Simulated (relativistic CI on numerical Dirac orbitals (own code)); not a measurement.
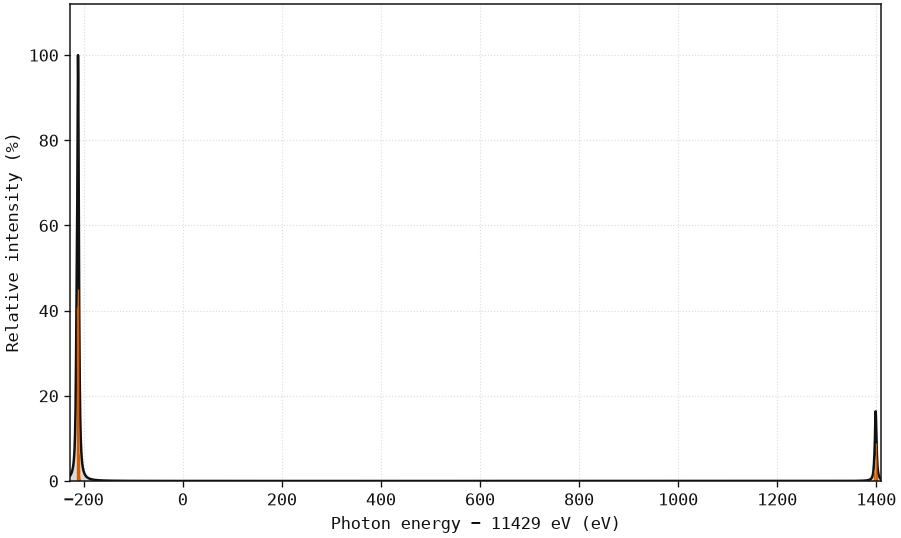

L₂,₃ X-ray absorption of Ir⁴⁺ (iridium, Z = 77), [Xe] 4f¹⁴ 5d⁵, in a field of D4h symmetry with 10Dq = 28,450, Ds = 1,070, Dt = −480 cm⁻¹. Sticks are the strongest transitions, on a scale of their own. Multiplet model: relativistic Dirac–Coulomb–Breit theory, one configuration a step, Slater integrals scaled by 0.8, 300 K, Voigt broadening (Lorentzian 3 eV, Gaussian 1 eV full widths), computed with a radial Dirac CI code.

### Describe the spectrum.

The main maxima lie at 11217.5 eV (100) and 12828.0 eV (16), heights in % of the largest; the centroid is at 11428.7 eV. The lower edge holds 0.87 of the intensity (branching ratio, edges parted at 12026 eV), and the core spin-orbit splitting of the orbitals is 1640 eV. The ground state has S = 0.66.

Limits of the model: free-ion energies, so absolute edge positions are off by a few eV from solids.
